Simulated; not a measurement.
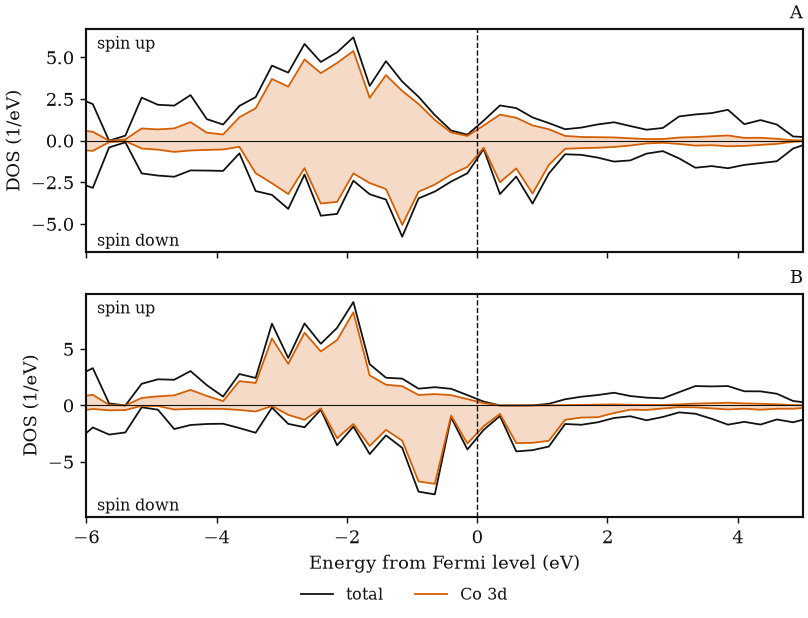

Spin-resolved densities of states of Na2Co3S2, space group R-3m, 7 atoms in the cell, a structure borrowed from another compound, in two magnetic states on the same cell (spin down negative; each from its own Fermi level). Computed with an electronic-structure code: DFT with r2SCAN, PAW plane waves, spin-polarised, 5×5×5 k mesh.

**Which panel is which state: ferrimagnetic and ferromagnetic?**

A is ferrimagnetic (net moment 1.3 μB, local moments 4.7 μB in all, metal); B is ferromagnetic (net moment 4.6 μB, local moments 5.3 μB in all, metal). Unequal spin channels mark a net moment; equal ones mean that moments cancel or are absent.

**Which of these states is lowest in energy?**

The ferromagnetic one; the ferrimagnetic state lies 33 meV an atom higher. Other orders weren't compared here.

The structure was built from a prototype or by substitution, so it need not be a known phase.

Of two timed runs behind this (inputs of 7 atoms), the shorter took 75 s of wall time and the longer 9.5 min, on one thread of AMD EPYC 9R14 (Zen 4). The hosts were shared, so the times are rough. The program was a development build.
